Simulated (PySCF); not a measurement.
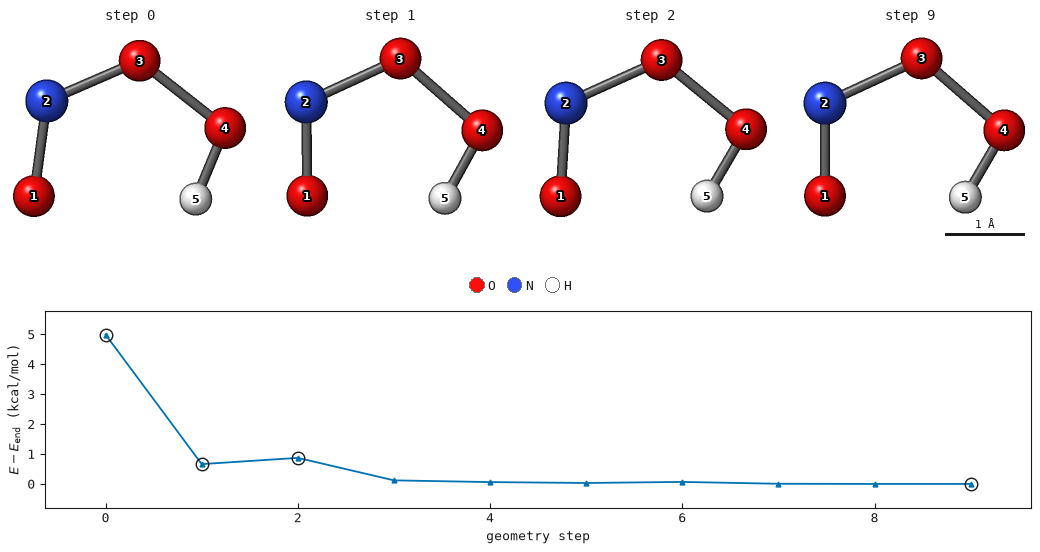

Frames of a relaxation of NHO3, marked on the history of the run. Style: ball-and-stick. Shown face on.

The start comes from GFN2-xTB. Its atoms were then displaced at random by about 0.01 Å.

All numbers below come from PBE0-D3(BJ)/def2-TZVP geometry optimisation, gas phase (PySCF). 

> Describe the path.

Over 9 geometry steps the energy falls by 4.99 kcal/mol. The largest move after the best rigid fit is that of O1, 0.14 Å. By element the largest moves are O 0.14 Å, H 0.13 Å, N 0.04 Å. Near-neighbour distances that change, for instance: N2–O3 1.286 → 1.352 Å, O1–N2 1.224 → 1.181 Å, O3–O4 1.392 → 1.402 Å, O4–H5 0.978 → 0.984 Å. Bond angles that change, for instance: O1–N2–O3 120.8° → 114.6°, O3–O4–H5 105.9° → 101.0°, N2–O3–O4 118.4° → 114.1°. Cost: 24 s on 1 thread of AMD EPYC 9R45 96-Core Processor, with other jobs on the host. From step 0 to 1: O1 moves most (0.17 Å), energy −4.33 kcal/mol. From step 1 to 2: O1 moves most (0.09 Å), energy +0.21 kcal/mol. From step 2 to 9: O1 moves most (0.06 Å), energy −0.87 kcal/mol.
